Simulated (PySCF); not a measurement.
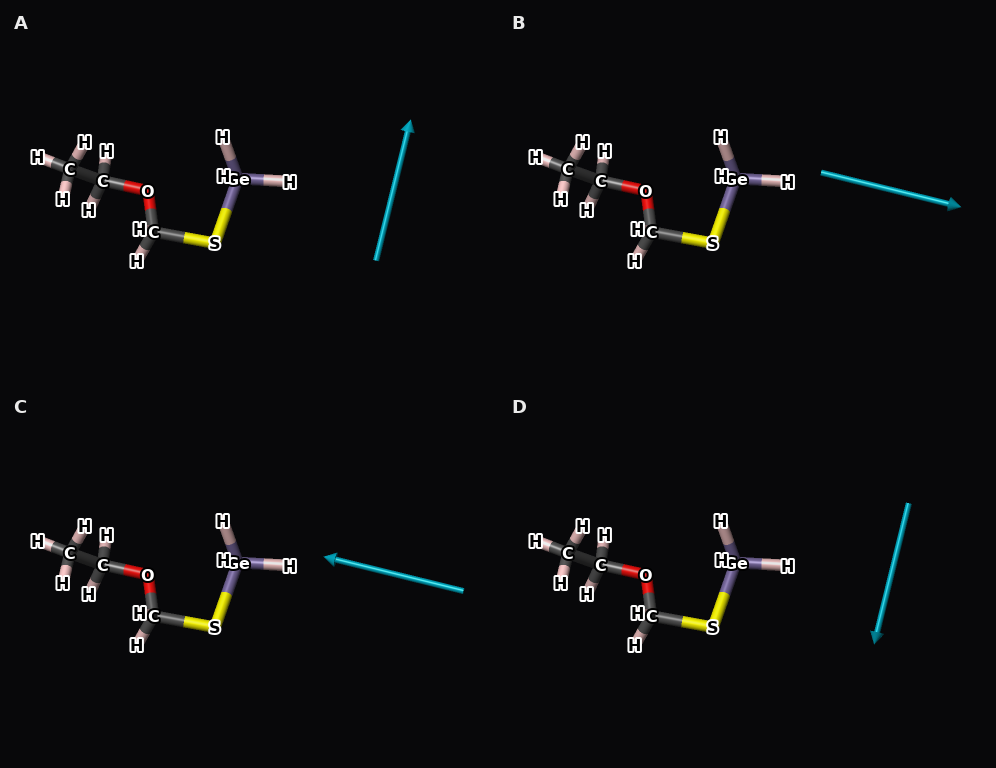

The same molecule four times, each with an arrow. Computed geometry: GFN2-xTB optimisation. No frequency run is at hand to confirm it as a minimum. Method: B3LYP/pcJ-1 (pcSseg-1 on Ge), gas phase (PySCF 2.14.0).

Question: Which arrow points along the dipole moment, from the negative to the positive end?

Answer: C. The dipole moment is 3.21 D.

The geometry is semi-empirical. Around Ge such bond lengths and angles can be off by a tenth of an ångström or more and by several degrees, and values that hang on the shape move with them.

Timing: the PySCF run behind this (16 atoms in its input) took 2.5 min on one thread of Arm Neoverse N1, with a peak memory of 1.2 GiB. The host was shared with other jobs, which can slow a run.
